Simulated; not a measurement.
# TaN/AlN/RuAl: conductance against the thickness of the layer, part 3 of 7

Wanted: T(E), the conductance and its decay constant for TaN/AlN/RuAl. The lower electrode is TaN rock salt(001), the upper one RuAl B2(001); the barrier is AlN zinc blende(001) (N and Al faces). In the first transport cell, after relaxation, the nearest pair of electrode and barrier is Ta–N at 2.21 Å, at a slant, at the lower face and Al–Al at 2.85 Å, at a slant, at the upper one. All share a net of side 3.118 Å, which strains the lower electrode by -0.2 %, the upper one by +3.9 % and the barrier by +0.2 %, against typed lattice constants near PBE's. The first steps treat the bulk electrodes alone.

PBE DFT, plane waves, PAW files (the session's first sound run).

So far: Starting point; Layer spacing of the electrode, 4 atoms, electrode TaN rock salt(001); Layer spacing of the electrode, 2 atoms, electrode RuAl B2(001); Relaxing the interfaces.

**4. Relaxing the interfaces (continued)**

Step by step:

| step | energy less that of the first step (eV) | largest force component (eV/Å) |
| --- | --- | --- |
| 1 | 0.0000 | 4.0056 |
| 2 | -1.8900 | 2.6353 |
| 3 | -2.6240 | 1.1441 |
| 4 | -2.8265 | 0.2741 |
| 5 | -2.8671 | 0.3874 |
| 6 | -2.8795 | 0.0889 |
| 7 | -2.8800 | 0.0165 |

The run keeps the 4 symmetry operations that it works with, so distortions that break them were not tested.

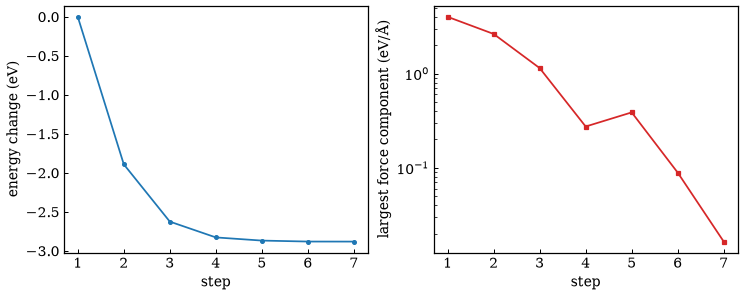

Energy and largest force along the relaxation.

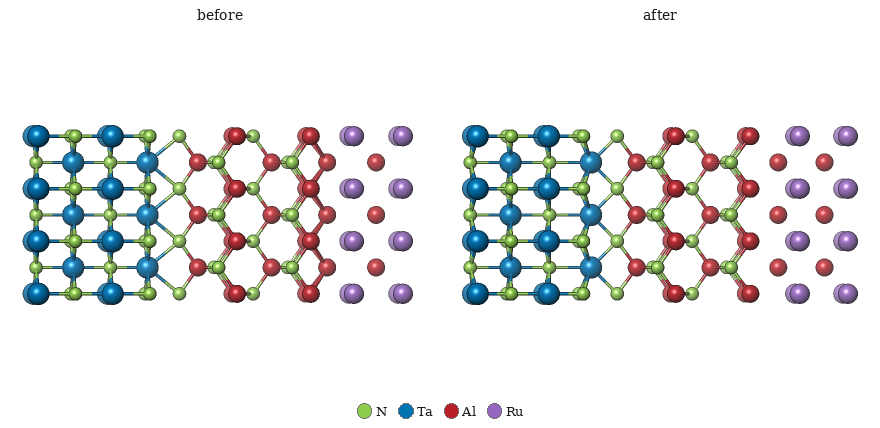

The structure before and after the relaxation, drawn at the same scale.

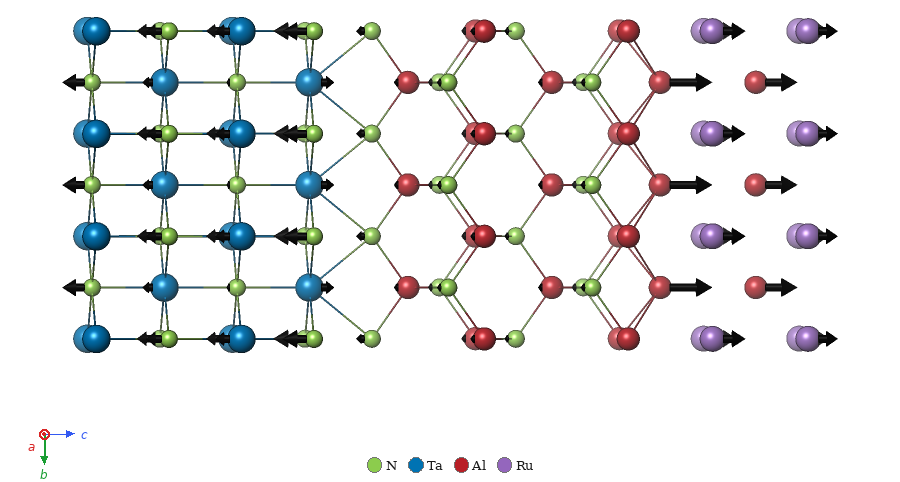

Displacements in the relaxation, exaggerated; the longest in the cell stands for 0.66 Å. 1×3×1 cells are drawn. Some periodic images of atoms are drawn too.

The atoms that moved most (Å):

| atom | dx | dy | dz | length |
| --- | --- | --- | --- | --- |
| Al17 | 0.000 | 0.000 | 0.661 | 0.661 |
| Al19 | 0.000 | 0.000 | 0.499 | 0.499 |
| N7 | 0.000 | 0.000 | -0.380 | 0.380 |
| Ru18 | 0.000 | 0.000 | 0.348 | 0.348 |
| N1 | 0.000 | 0.000 | -0.348 | 0.348 |
| Ru20 | 0.000 | 0.000 | 0.296 | 0.296 |
| N3 | 0.000 | 0.000 | -0.245 | 0.245 |
| Ta6 | 0.000 | 0.000 | -0.229 | 0.229 |

Numbers from this step:

```
free energy  : -57797.5596 eV
Fermi energy : 8.143 eV
```

The largest force component on a free atom ends at 0.016 eV/Å. At one or more of this run's solves the program warned of density in the dipole ramp over its bound, where dipole, forces and levels can be off.

**5. The open system: T(E)**

This step: PBE DFT, plane waves, PAW files; ballistic transmission by layer matching between semi-infinite leads.

System of this step: TaN/AlN/RuAl. The cell holds 47 atoms: 16 N, 12 Ta, 12 Al and 7 Ru. Its edges and angles: a = 3.118 Å, b = 3.118 Å, c = 69.899 Å, α = 90.0°, β = 90.0°, γ = 90.0°. Regions: left electrode, 24 atoms (12 N and 12 Ta); barrier, 8 atoms (4 N and 4 Al); right electrode, 15 atoms (8 Al and 7 Ru). Vacuum lies along c.

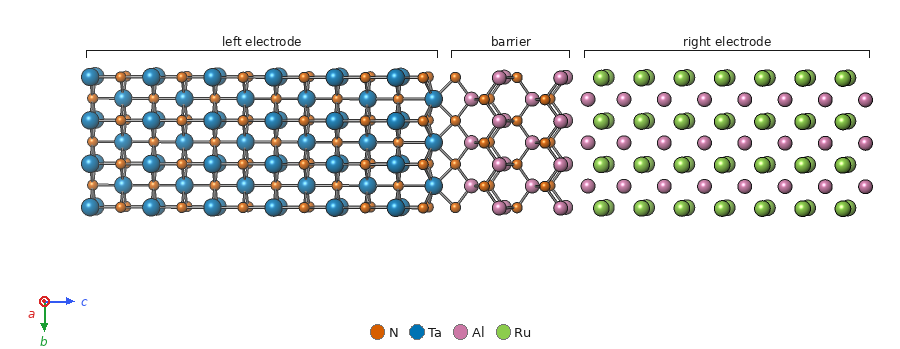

The cell of this step (nitrogen orange, tantalum blue, aluminium pink, ruthenium green). 1×3×1 cells are drawn. Some periodic images of atoms are drawn too.

The relaxed core is set between ideal electrode layers (this cell holds 8 atomic planes between the electrodes; where that differs from the relaxed slab, whole periods were copied in or cut out without a new relaxation), which the solver continues as semi-infinite leads. A wide energy window on a coarse mesh (12×12) shows where the Fermi level lies against the barrier's bands; the projected density of states shows how far the metals' states reach in.

input.yaml

```yaml
crystal:
  lattice:
    - [3.118, 0.0, 0.0]
    - [0.0, 3.118, 0.0]
    - [0.0, 0.0, 69.8987854963]
  atoms:
    - { symbol: "N", position: [0.5, 0.5, 0.1001448015] }
    - { symbol: Ta, position: [0.0, 0.0, 0.1001448015] }
    - { symbol: "N", position: [0.0, 0.0, 0.1317746462] }
    - { symbol: Ta, position: [0.5, 0.5, 0.1317746462] }
    - { symbol: "N", position: [0.5, 0.5, 0.1634044909] }
    - { symbol: Ta, position: [0.0, 0.0, 0.1634044909] }
    - { symbol: "N", position: [0.0, 0.0, 0.1950343355] }
    - { symbol: Ta, position: [0.5, 0.5, 0.1950343355] }
    - { symbol: "N", position: [0.5, 0.5, 0.2266641802] }
    - { symbol: Ta, position: [0.0, 0.0, 0.2266641802] }
    - { symbol: "N", position: [0.0, 0.0, 0.2582940249] }
    - { symbol: Ta, position: [0.5, 0.5, 0.2582940249] }
    - { symbol: "N", position: [0.5, 0.5, 0.2899238696] }
    - { symbol: Ta, position: [0.0, 0.0, 0.2899238696] }
    - { symbol: "N", position: [0.0, 0.0, 0.3215537143] }
    - { symbol: Ta, position: [0.5, 0.5, 0.3215537143] }
    - { symbol: "N", position: [0.5, 0.5, 0.3531835589] }
    - { symbol: Ta, position: [0.0, 0.0, 0.3531835589] }
    - { symbol: "N", position: [0.0, 0.0, 0.3848134036] }
    - { symbol: Ta, position: [0.5, 0.5, 0.3848134036] }
    - { symbol: "N", position: [0.5, 0.5, 0.4164432483] }
    - { symbol: Ta, position: [0.0, 0.0, 0.4164432483] }
    - { symbol: "N", position: [0.0, 0.0, 0.4446698744] }
    - { symbol: Ta, position: [0.5, 0.5, 0.4530261403] }
    - { symbol: "N", position: [0.5, 0.0, 0.4754605277] }
    - { symbol: Al, position: [0.5, 0.5, 0.4920373292] }
    - { symbol: "N", position: [0.0, 0.5, 0.5078540579] }
    - { symbol: Al, position: [0.0, 0.0, 0.5234551914] }
    - { symbol: "N", position: [0.5, 0.0, 0.5392891099] }
    - { symbol: Al, position: [0.5, 0.5, 0.5549314065] }
    - { symbol: "N", position: [0.0, 0.5, 0.5706245715] }
    - { symbol: Al, position: [0.0, 0.0, 0.5869670503] }
    - { symbol: Al, position: [0.5, 0.5, 0.6127051921] }
    - { symbol: Ru, position: [0.0, 0.0, 0.6290975407] }
    - { symbol: Al, position: [0.5, 0.5, 0.6499250528] }
    - { symbol: Ru, position: [0.0, 0.0, 0.6707525649] }
    - { symbol: Al, position: [0.5, 0.5, 0.6915800771] }
    - { symbol: Ru, position: [0.0, 0.0, 0.7124075892] }
    - { symbol: Al, position: [0.5, 0.5, 0.7332351014] }
    - { symbol: Ru, position: [0.0, 0.0, 0.7540626135] }
    - { symbol: Al, position: [0.5, 0.5, 0.7748901256] }
    - { symbol: Ru, position: [0.0, 0.0, 0.7957176378] }
    - { symbol: Al, position: [0.5, 0.5, 0.8165451499] }
    - { symbol: Ru, position: [0.0, 0.0, 0.8373726621] }
    - { symbol: Al, position: [0.5, 0.5, 0.8582001742] }
    - { symbol: Ru, position: [0.0, 0.0, 0.8790276863] }
    - { symbol: Al, position: [0.5, 0.5, 0.8998551985] }
kpoints:
  mp_grid: { grid: [10, 10, 1] }
scf:
  occupations: { method: fermi_dirac, width: 0.1 }
  max_iter: 150
hamiltonian:
  xc: pbe
output:
  transmission:
    kmesh: [12, 12]
    e_range: [-3, 3]
    de: 0.1
    leads: [[10, 12], [39, 41]]
  dos: { projected: true, e_range: [-6, 5], de: 0.05 }
  write_potential: true
  write_density: true
  volumetric_format: npy
  elf: true
```

The run is started by

```
$ dft run input.yaml --threads 4 --pin off --max-ram 12288MiB --backend cpu --events-out ev --progress --plain --runs-dir out
```

Numbers of over 12 decimals in the logs are rounded to 6 here.

The program printed:

```text
[...]
Crystal: 47 atoms, lattice volume = 679.551 Å³
Basis set: ecut = 420 eV, 13385 PW (Γ)
Bands: 239, of which v1, the nominal top of the filled ones, is band 192 counted from 1 (191 counted from 0)
Symmetry: 4 space group operations
[...]
k-points: 36 of 100
[...]
SCF iter   1: F=—  HF=-172967.286119 eV  |F-HF|=—  |Δ(HF+E_count)|=         —  Δρ=6.29e-3  dr2=1.46e1  ethr=1.77e-3  ⟨swp⟩=8.7  Hψ=39848  notcnv=0  defer=48
[...]
SCF iter  11: F=-172967.203640 eV  HF=-172967.203640 eV  |F-HF|=2.38e-8  |Δ(HF+E_count)|=   5.06e-9  Δρ=5.67e-7  dr2=2.69e-8  ethr=2.60e-11  ⟨swp⟩=2.3  Hψ=13465  notcnv=0
SCF 1 converged in 11 iterations: F = -172967.203640 eV  dr2 = 2.69e-8
[...]
transmission: 314 of 3136 steps passed
transmission: 628 of 3136 steps passed
[...]
transmission: 3136 of 3136 steps passed
WARN: The output density's exchange-correlation potential varies sharply where the density is thin. Do not read a vacuum level from v_tot or v_xc, or from such a field of the output density. On a cell that repeats whose density bears no net charge and no dipole along the vacuum's axis use v_es (v_loc + v_h of the components); under efield.dipole_correction with no amplitude use v_es + v_field, which holds any externa [...]
SCF converged after 11 iterations
Free energy (F): -172967.203640 eV
[...]
Internal energy: -172966.461971 eV  (E = F + TS)
E sigma→0 (E₀):  -172966.832806 eV
Entropy (-TS):   -0.741669 eV (-15.780 meV/atom)
Fermi energy:    13.295811 eV
[...]
--- Band table (eV; the first three rows and the last of 36) ---
  k-point 0: bands = [... 188 lower, 12.6272, 12.7271, 12.7272, 12.8244, 13.0702, 13.0716, 13.1000, 13.1178, ... 43 higher]
  k-point 1: bands = [... 188 lower, 12.6257, 12.6422, 12.6493, 12.8846, 12.8923, 12.9224, 12.9721, 13.0410, ... 43 higher]
  k-point 2: bands = [... 188 lower, 12.4806, 12.4872, 12.5296, 12.6194, 12.7167, 12.7225, 12.8094, 12.8143, ... 43 higher]
  k-point 35: bands = [... 188 lower, 13.8651, 14.0005, 14.0082, 14.2025, 14.2870, 14.3124, 14.3758, 14.3975, ... 43 higher]
--- Transmission ---
  basis      : 89 plane waves across, 64 finite elements along
  points     : 49, standing for a mesh of 12 x 12
  energies   : 61 from -3.000000 to 3.000000 eV about the Fermi level, 0.100000 eV apart; the leads are filled to 0.000000 eV, and channels, transmission and decay are at 0.000000 eV
  crystal 0  : N1Ta1, at the sites [10, 12], period 2.2109 Å, over 24.32 Å; its Hamiltonian steps by up to 7.2 meV
    offset         : up to 0.0000 Å between an atom of the period and one for which it stands
    channels       : 1.944444e0 a spin
    conductance    : none, the energies end too early or step too widely for 300 K: set another output.transmission.e_range or a lower de, or, where they end at an eighth of basis.ecutwfc, a higher one
    slowest decay  : 0.0141 /Å at (0.5000, 0.3333)
  crystal 1  : Al1Ru1, at the sites [39, 41], period 2.9116 Å, over 20.38 Å; its Hamiltonian steps by up to 9.2 meV
[...]
channels       : 1.555556e0 a spin
[...]
junction   : crystal 0 to crystal 1, 18.46 to 51.22 Å
    transmission   : 4.993188e-4 a spin
[...]
```

The job ended after 11 min (4 threads of Arm Neoverse V2, shared host; peak memory 7.5 GiB; 38 min of CPU time).

Numbers from this step:

| Property | Result |
| --- | --- |
| free energy | -172967.2036 eV |
| Fermi energy | 13.30 eV |
| level to which the leads are filled | 0 eV from the Fermi level |
| transmission at the Fermi level (a spin, zone mean) | 4.99e-4 |
| channels of the lower lead | 1.944 |
| channels of the upper lead | 1.556 |
| potential step in the lower lead | 7.2 meV |
| potential step in the upper lead | 9.2 meV |

One spin. The transmission, zone mean by energy, zero at the Fermi level:

| energy (eV) | transmission, zone mean |
| --- | --- |
| -3.00 | 0.0353 |
| -2.60 | 1.4e-4 |
| -2.30 | 0.00125 |
| -1.90 | 1.5e-4 |
| -1.60 | 3.2e-4 |
| -1.20 | 9.7e-5 |
| -0.90 | 3.1e-4 |
| -0.50 | 0.00536 |
| -0.20 | 5.7e-4 |
| 0.00 | 5.0e-4 |
| 0.20 | 0.00537 |
| 0.50 | 1.3e-4 |
| 0.90 | 4.7e-4 |
| 1.20 | 4.9e-4 |
| 1.60 | 0.00104 |
| 1.90 | 0.0101 |
| 2.10 | 0.0239 |
| 2.30 | 0.0158 |
| 2.50 | 0.0435 |
| 2.60 | 0.0415 |
| 3.00 | 0.0712 |

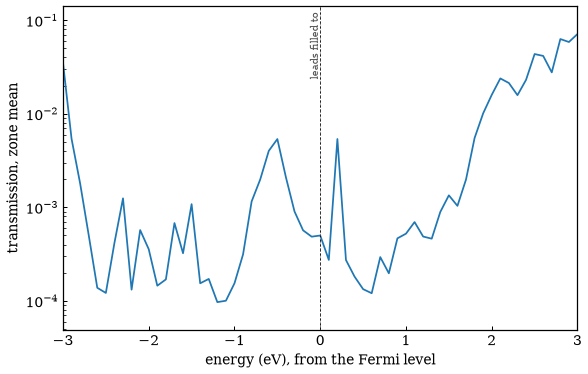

Transmission, zone mean, plotted against energy.

One spin. The open channels, zone mean by energy, zero at the Fermi level:

| energy (eV) | lower lead | upper lead |
| --- | --- | --- |
| -3.000 | 0.576 | 1.12 |
| -2.500 | 0.854 | 0.875 |
| -2.000 | 1.08 | 0.924 |
| -1.500 | 1.36 | 0.938 |
| -1.000 | 1.58 | 1.65 |
| -0.500 | 1.69 | 2.24 |
| 0.000 | 1.94 | 1.56 |
| 0.500 | 1.90 | 0.688 |
| 1.000 | 2.65 | 0.438 |
| 1.500 | 2.77 | 0.451 |
| 2.000 | 2.99 | 0.625 |
| 2.500 | 2.31 | 0.854 |
| 3.000 | 2.28 | 1 |

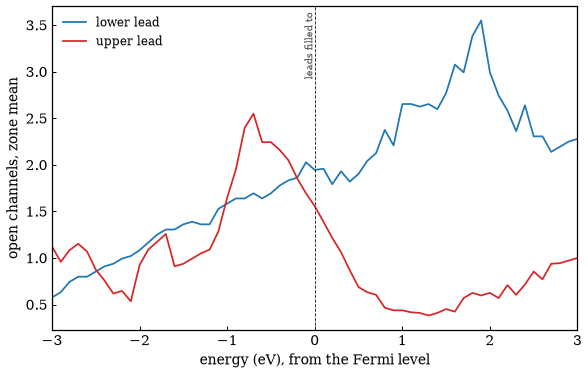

Open channels, zone mean against energy.

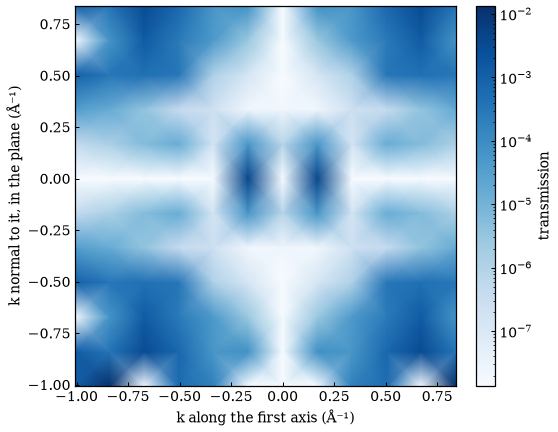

Transmission over k1 and k2. At 0.0000 eV from the Fermi level; zeros and values more than six decades under the largest are shown at that floor.

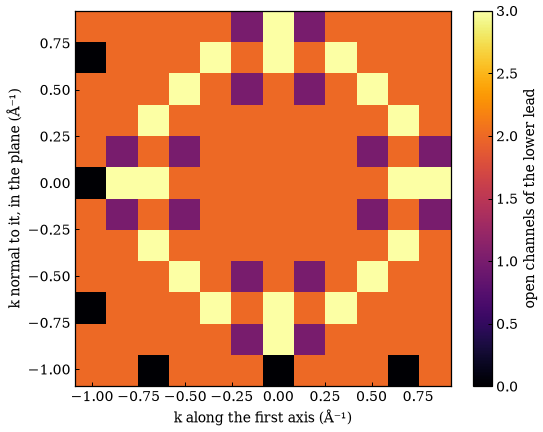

Open channels of the lower lead over k1 and k2. At 0.0000 eV from the Fermi level.

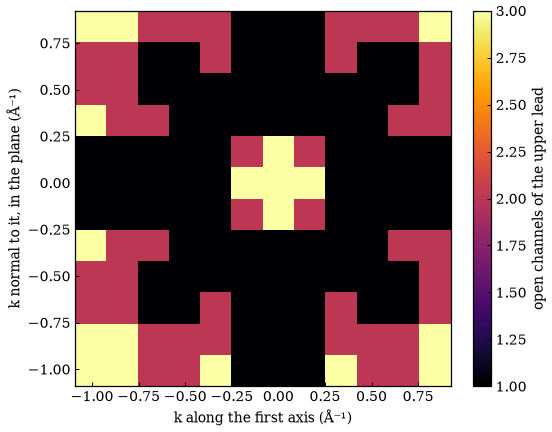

Open channels of the upper lead over k1 and k2. At 0.0000 eV from the Fermi level.

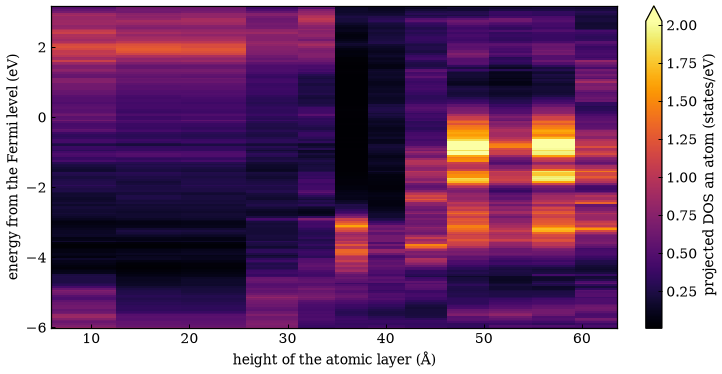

Projected DOS an atom over height of the atomic layer and energy from the Fermi level. Layers: TaN TaN TaN TaN TaN TaN TaN TaN TaN TaN TaN N Ta N Al N Al N Al N Al Al Ru Al Ru Al Ru Al Ru Al Ru Al Ru Al Ru Al; projections on atoms miss part of the total, and the computed bands can run out at the top of the range; a column is the mean of 3 neighbouring layers, the last of those left over.

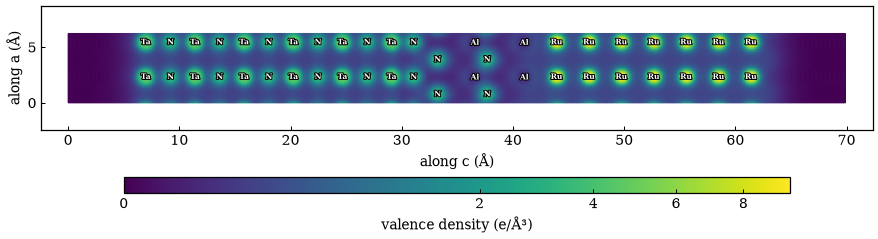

Valence density in the ca plane at fractional y = 0.000, with atoms of Ta and N and Al and Ru within 0.2 Å of it. It is the smooth field of the valence electrons, not physical close to the nuclei. The map starts off the cell's origin, so that atoms lie inside it. The colour scale is stretched toward low values.

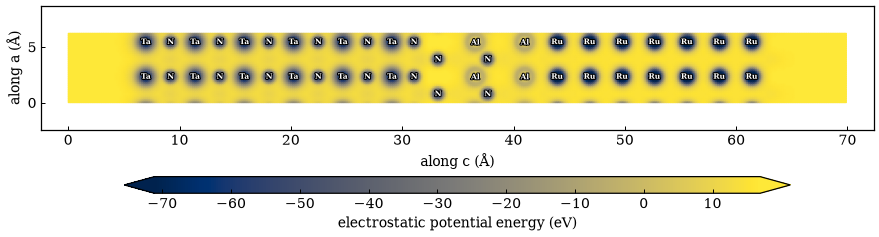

Electrostatic potential energy in the ca plane at fractional y = 0.000, with atoms of Ta and N and Al and Ru within 0.2 Å of it. With pseudopotentials it is smooth inside the atoms' cores, unlike the true potential. The map starts off the cell's origin, so that atoms lie inside it.

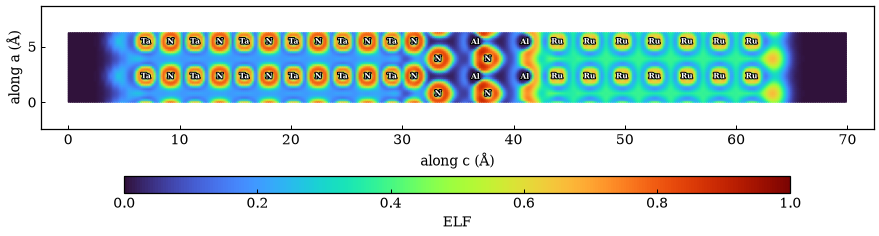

ELF in the ca plane at fractional y = 0.000, with atoms of Ta and N and Al and Ru within 0.2 Å of it. It is the smooth field of the valence electrons, not physical close to the nuclei. The map starts off the cell's origin, so that atoms lie inside it.

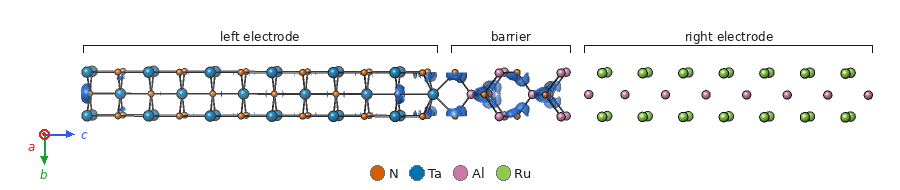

Surface of ELF = 0.81.

At the Fermi level the transmission is 5.0e-4, as a zone mean for one spin on this coarse mesh. At the Fermi level the layers of this cell's barrier hold from 0.0069 to 0.35 states an eV and atom. In the worse lead the potential repeats within 9.2 meV, which the program lets pass.

[end of part 3 of 7]

[Logs are printed without paths, hosts, clocks, repeated set-up lines and the standing remarks that a program may print on its own settings, such as how far it seeks lower states.]

[Hosts, paths, dates, database ids (printed as entryN), source tags and the programs' standing remarks are cut or masked in the printed files.]
